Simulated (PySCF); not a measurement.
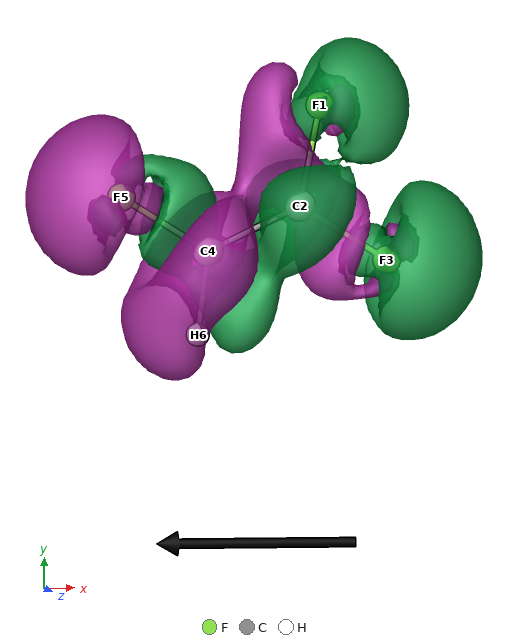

Figure 1: C2HF3, SMILES `FC(F)=CF`. Change of the electron density in a uniform field of 0.21 V/Å along −x (arrow), surfaces at ±0.001 e/Å³ (green: gain, purple: loss).

Method: PBE/def2-TZVP; geometry: GFN2-xTB; program: PySCF. No frequency check shows the geometry to be a minimum. A basis without diffuse functions makes polarisabilities too small.

Coordinates in Å:

```
F1       0.6788    1.2589    0.0000
C2       0.4241   -0.0353    0.0000
F3       1.5466   -0.7383    0.0000
C4      -0.7669   -0.6110    0.0000
F5      -1.8963    0.0970    0.0000
H6      -0.9050   -1.6803    0.0000
```

The field was applied in both directions; the picture shows the one opposite to the script's first.

How large is the response?

The induced dipole is 0.35 D (along the field); α along this axis, from the fields in both directions, is 35 bohr³ (5.1 Å³).

Run time: 31 s on 1 thread of Intel(R) Xeon(R) Platinum 8375C CPU @ 2.90GHz (Ice Lake) (shared host), peak memory 0.55 GiB.
